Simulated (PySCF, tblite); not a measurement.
# C33H15 radical: spin distribution

What do calculations give for the spin distribution of C33H15 radical (`[CH]1C=Cc2c3ccc4ccc5ccc6ccc7c8cccc9cc1c2c(c98)c1c3c4c5c6c71`)?

Programs: tblite 0.8.0 and PySCF 2.14.0, with routines of our own; each step states its level. All values are computed. Atoms count from 0.

## 1. The system as given

48 atoms, charge 0, multiplicity 2; geometry from: force field, distance geometry or constructed start.

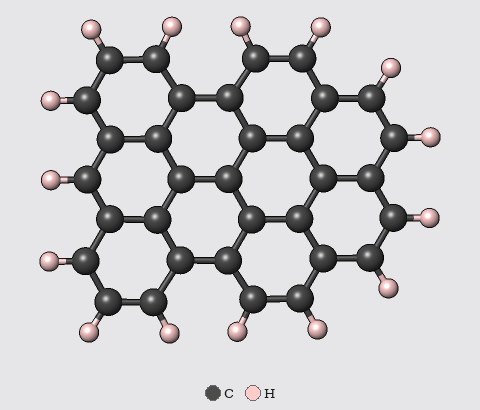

The starting geometry (carbon dark grey, hydrogen pink).

## 2. Geometry optimisation with GFN2-xTB

Job settings and geometry (Å):

```
{"job": {"kind": "relax", "xc": "GFN2-xTB", "basis": "xTB"}, "charge": 0, "multiplicity": 2}
C     -4.211000    -2.609100     0.329500
C     -3.463700    -3.811800     0.506700
C     -2.115300    -3.770500     0.522300
C     -1.372000    -2.483800     0.338200
C      0.049700    -2.442700     0.356300
C      0.867900    -3.582400     0.523500
C      2.262500    -3.505400     0.526900
C      2.900100    -2.280500     0.362000
C      4.296600    -2.211000     0.364400
C      4.933000    -0.987200     0.196900
C      4.188800     0.180900     0.016700
C      4.832400     1.408000    -0.151400
C      4.089200     2.574000    -0.322200
C      2.696300     2.527200    -0.338300
C      1.956400     3.697900    -0.511500
C      0.564100     3.648200    -0.513900
C     -0.156800     2.444700    -0.353300
C     -1.588500     2.383200    -0.362600
C     -2.418400     3.526700    -0.532400
C     -3.806000     3.446000    -0.535700
C     -4.425300     2.220700    -0.366200
C     -3.653100     1.066500    -0.193300
C     -4.287500    -0.156000    -0.016500
C     -3.545700    -1.324100     0.150900
C     -2.127200    -1.291800     0.164900
C     -1.477500    -0.052600    -0.005900
C     -2.230800     1.138700    -0.188700
C     -0.060300     0.003400     0.000200
C      0.697500    -1.187800     0.176900
C      2.118200    -1.116300     0.187200
C      2.776800     0.122000     0.011200
C      2.013600     1.300400    -0.165500
C      0.593200     1.250300    -0.175900
H     -5.295900    -2.657200     0.330000
H     -3.994000    -4.747500     0.639700
H     -1.580400    -4.692300     0.658200
H      0.444800    -4.570700     0.660100
H      2.838500    -4.417400     0.665400
H      4.898000    -3.108000     0.500200
H      6.018100    -0.953700     0.204000
H      5.920600     1.471200    -0.145000
H      4.624000     3.511100    -0.453800
H      2.459400     4.652700    -0.648200
H      0.059900     4.595800    -0.664400
H     -1.997500     4.516700    -0.670900
H     -4.408500     4.343900    -0.677800
H     -5.507200     2.167200    -0.372800
H     -5.377200    -0.214900    -0.024200
```

Command:

```
$ OMP_NUM_THREADS=2 python large_run.py task.json out
```

The driver reads the jobs from task.json and runs them one after another.

What it wrote:

```text
step      E/eV     max force
  0   -2133.83220    3.205
  1   -2134.19156    1.037
  2   -2134.25698    0.566
  3   -2134.28008    0.409
  4   -2134.29625    0.177
  5   -2134.30460    0.172
  6   -2134.31417    0.181
  7   -2134.32018    0.151
  8   -2134.32423    0.122
  9   -2134.32687    0.089
 10   -2134.32849    0.069
 11   -2134.32929    0.055
 12   -2134.32979    0.048
 13   -2134.33018    0.036
 14   -2134.33046    0.034
 15   -2134.33064    0.023
 16   -2134.33078    0.020
```

The steps of the relaxation:

```tsv
step	energy from step 0 (eV)	largest force (eV/Å)
0	0.0000	3.2054
1	-0.3594	1.0364
2	-0.4248	0.5654
3	-0.4479	0.4089
4	-0.4641	0.1768
5	-0.4724	0.1720
6	-0.4820	0.1807
7	-0.4880	0.1513
8	-0.4920	0.1229
9	-0.4947	0.0896
10	-0.4963	0.0696
11	-0.4971	0.0548
12	-0.4976	0.0484
13	-0.4980	0.0361
14	-0.4983	0.0342
15	-0.4984	0.0236
16	-0.4986	0.0198
```

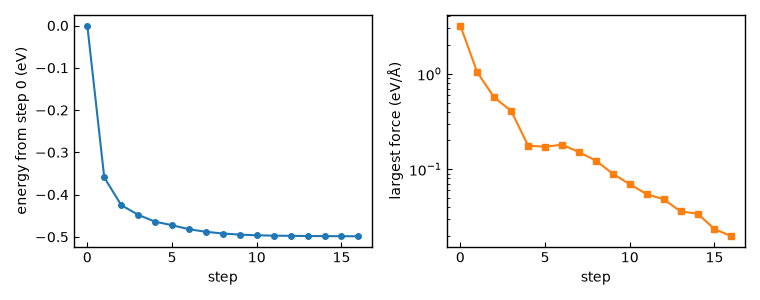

Energy and largest force along the relaxation.

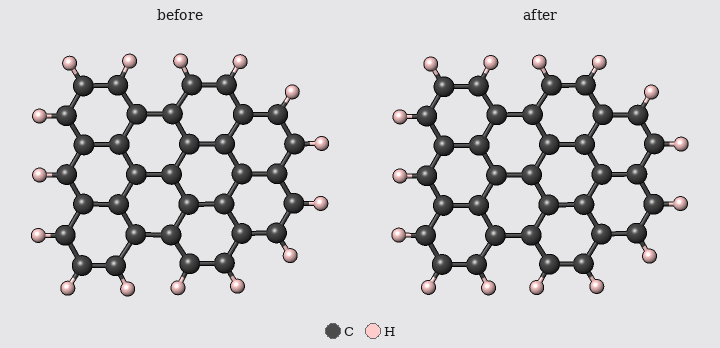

Before and after, at one scale.

Close pairs (by a distance rule), those that changed most:

```tsv
bond	before (Å)	after (Å)	change (Å)
C2–C3	1.497	1.398	-0.099
C0–C1	1.427	1.372	-0.055
C0–C23	1.458	1.409	-0.049
C1–C2	1.349	1.388	+0.039
C11–C12	1.393	1.360	-0.033
C5–C6	1.397	1.365	-0.031
C8–C9	1.390	1.360	-0.030
C14–C15	1.393	1.366	-0.027
```

The end geometry stands in the next job.

## 3. Spin distribution: UKS B3LYP/6-31G*

Job settings and geometry (Å):

```
{"job": {"kind": "spin", "xc": "B3LYP", "basis": "6-31G*", "grid": 1}, "charge": 0, "multiplicity": 2}
C     -4.197366    -2.600410     0.330015
C     -3.465915    -3.748423     0.501992
C     -2.078987    -3.703185     0.510076
C     -1.380684    -2.503015     0.345425
C      0.059263    -2.437346     0.350972
C      0.860486    -3.582796     0.523853
C      2.224338    -3.518130     0.529639
C      2.889808    -2.290418     0.360938
C      4.301932    -2.202535     0.364038
C      4.927710    -1.006429     0.198720
C      4.184469     0.182361     0.019649
C      4.823756     1.431043    -0.152763
C      4.098976     2.569126    -0.324978
C      2.684367     2.535049    -0.336233
C      1.916220     3.700639    -0.513299
C      0.551321     3.647879    -0.520013
C     -0.150023     2.437359    -0.352419
C     -1.591433     2.376673    -0.359048
C     -2.392931     3.510274    -0.531147
C     -3.779095     3.430970    -0.535325
C     -4.408430     2.223013    -0.367631
C     -3.652028     1.048041    -0.189115
C     -4.278016    -0.187234    -0.016920
C     -3.547074    -1.362573     0.159473
C     -2.122443    -1.309398     0.166393
C     -1.470442    -0.062629    -0.006185
C     -2.227775     1.122148    -0.184937
C     -0.057066    -0.000431    -0.000112
C      0.699387    -1.189676     0.178992
C      2.118082    -1.122136     0.184694
C      2.773391     0.121433     0.012867
C      2.014984     1.304245    -0.166101
C      0.595314     1.249879    -0.173423
H     -5.276822    -2.625120     0.322789
H     -3.966378    -4.697520     0.632315
H     -1.545526    -4.628963     0.648527
H      0.395608    -4.546034     0.656761
H      2.812532    -4.414799     0.664696
H      4.872651    -3.110196     0.500882
H      6.006594    -0.943018     0.201503
H      5.904007     1.461219    -0.144761
H      4.590823     3.522674    -0.456364
H      2.425516     4.645165    -0.644956
H      0.005952     4.567580    -0.659002
H     -1.943225     4.480702    -0.665888
H     -4.361647     4.331062    -0.672631
H     -5.486421     2.151250    -0.369376
H     -5.357916    -0.235017    -0.020734
```

Method: UKS B3LYP/6-31G* single point, non-relativistic, gas phase.

What it wrote:

```text
start: PBE on a coarse grid of 42069 points
cycle   1  E = -1265.2344682842  dE =  6.365e+00  |g| = 6.153e-01  |ddm| = 7.644e+00
cycle   2  E = -1265.1765031978  dE =  5.797e-02  |g| = 7.057e-01  |ddm| = 2.165e+00
cycle   3  E = -1265.4289687459  dE = -2.525e-01  |g| = 2.384e-01  |ddm| = 1.254e+00
cycle   4  E = -1265.4575208803  dE = -2.855e-02  |g| = 9.350e-02  |ddm| = 4.109e-01
cycle   5  E = -1265.4631625479  dE = -5.642e-03  |g| = 2.343e-02  |ddm| = 1.688e-01
cycle   6  E = -1265.4634000871  dE = -2.375e-04  |g| = 1.247e-02  |ddm| = 4.297e-02
cycle   7  E = -1265.4634746293  dE = -7.454e-05  |g| = 7.420e-03  |ddm| = 2.483e-02
final grid: 185467 points
cycle   8  E = -1266.6594346221  dE = -9.922e-03  |g| = 2.387e-02  |ddm| = 4.037e-01
cycle   9  E = -1266.6589793590  dE =  4.553e-04  |g| = 3.991e-02  |ddm| = 1.176e-01
cycle  10  E = -1266.6599468296  dE = -9.675e-04  |g| = 9.040e-03  |ddm| = 6.241e-02
cycle  11  E = -1266.6600143670  dE = -6.754e-05  |g| = 3.866e-03  |ddm| = 1.699e-02
cycle  12  E = -1266.6600513039  dE = -3.694e-05  |g| = 2.343e-03  |ddm| = 1.200e-02
cycle  13  E = -1266.6600648221  dE = -1.352e-05  |g| = 1.522e-03  |ddm| = 9.064e-03
cycle  14  E = -1266.6600706132  dE = -5.791e-06  |g| = 8.758e-04  |ddm| = 7.352e-03
cycle  15  E = -1266.6600712356  dE = -6.225e-07  |g| = 4.004e-04  |ddm| = 1.996e-03
cycle  16  E = -1266.6600707187  dE =  5.170e-07  |g| = 2.594e-04  |ddm| = 1.203e-03
cycle  17  E = -1266.6600717755  dE = -1.057e-06  |g| = 1.557e-04  |ddm| = 9.056e-04
cycle  18  E = -1266.6600720141  dE = -2.386e-07  |g| = 1.036e-04  |ddm| = 8.407e-04
cycle  19  E = -1266.6600725295  dE = -5.153e-07  |g| = 6.830e-05  |ddm| = 5.352e-04
converged SCF energy = -1266.6600725295
<S^2> = 0.8018

atom   charge     spin (Mulliken)
  0 C   -0.2056   0.2348
  1 C   -0.1245  -0.1188
  2 C   -0.2288   0.2517
  3 C    0.0745  -0.1062
  4 C    0.0626   0.1141
  5 C   -0.2086  -0.0519
  6 C   -0.2177   0.0750
  7 C    0.1508  -0.0381
  8 C   -0.2049   0.0371
  9 C   -0.2090  -0.0319
 10 C    0.1448   0.0413
 11 C   -0.2087  -0.0319
 12 C   -0.2052   0.0372
 13 C    0.1503  -0.0382
 14 C   -0.2171   0.0753
 15 C   -0.2084  -0.0520
 16 C    0.0626   0.1142
 17 C    0.0764  -0.1064
 18 C   -0.2297   0.2519
 19 C   -0.1246  -0.1189
 20 C   -0.2058   0.2346
 21 C    0.1697  -0.1360
 22 C   -0.3300   0.3908
 23 C    0.1690  -0.1360
 24 C    0.0121   0.0965
 25 C    0.0115  -0.0999
 26 C    0.0103   0.0967
 27 C    0.0118   0.1820
 28 C    0.0585  -0.0750
 29 C   -0.0174   0.0343
 30 C    0.0199  -0.0302
 31 C   -0.0170   0.0344
 32 C    0.0584  -0.0750
 33 H    0.1262  -0.0105
 34 H    0.1274   0.0042
 35 H    0.1316  -0.0114
 36 H    0.1312   0.0019
 37 H    0.1267  -0.0033
 38 H    0.1272  -0.0016
 39 H    0.1268   0.0013
 40 H    0.1269   0.0013
 41 H    0.1272  -0.0016
 42 H    0.1266  -0.0034
 43 H    0.1312   0.0019
 44 H    0.1317  -0.0115
 45 H    0.1273   0.0042
 46 H    0.1264  -0.0105
 47 H    0.1256  -0.0166

charge  mult   E - E0 / eV    <S^2>
   0     4       2.9729     3.820
   1     1       5.4109     0.000
  -1     1      -1.4679     0.000
```

Wall time 6.8 min (2 threads of Arm Neoverse N1, shared host); peak memory 1.6 GiB.

Key values:

```tsv
quantity	value
⟨S²⟩	0.802
```

Mulliken spin populations:

C0 0.23; C1 -0.12; C2 0.25; C3 -0.11; C4 0.11; C5 -0.05; C6 0.07; C7 -0.04; C8 0.04; C9 -0.03; C10 0.04; C11 -0.03; C12 0.04; C13 -0.04; C14 0.08; C15 -0.05; C16 0.11; C17 -0.11; C18 0.25; C19 -0.12; C20 0.23; C21 -0.14; C22 0.39; C23 -0.14; C24 0.10; C25 -0.10; C26 0.10; C27 0.18; C28 -0.07; C29 0.03; C30 -0.03; C31 0.03; C32 -0.07; H33 -0.01; H34 0.00; H35 -0.01; H36 0.00; H37 0.00; H38 0.00; H39 0.00; H40 0.00; H41 0.00; H42 0.00; H43 0.00; H44 -0.01; H45 0.00; H46 -0.01; H47 -0.02

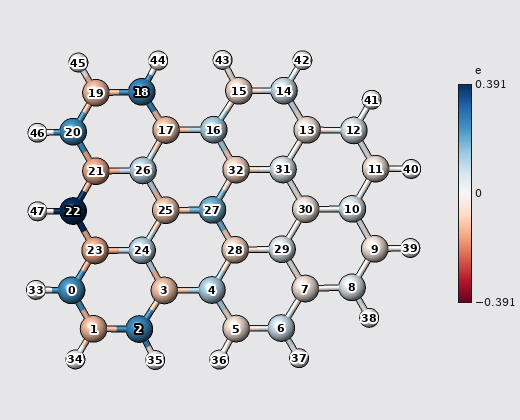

Mulliken spin populations, as colours on the atoms.

## 4. What came out

| quantity | value |
| --- | --- |
| ⟨S²⟩ (step 3, UKS B3LYP/6-31G*) | 0.802 |
| largest Mulliken spins | C22 +0.39, C18 +0.25, C2 +0.25, C0 +0.23 |
| charge 0, multiplicity 4 | +2.97 eV from this state |
| charge 1, multiplicity 1 | +5.41 eV from this state |
| charge -1, multiplicity 1 | -1.47 eV from this state |

In words: The spin is spread widely: the largest Mulliken population, on C22, is +0.39.
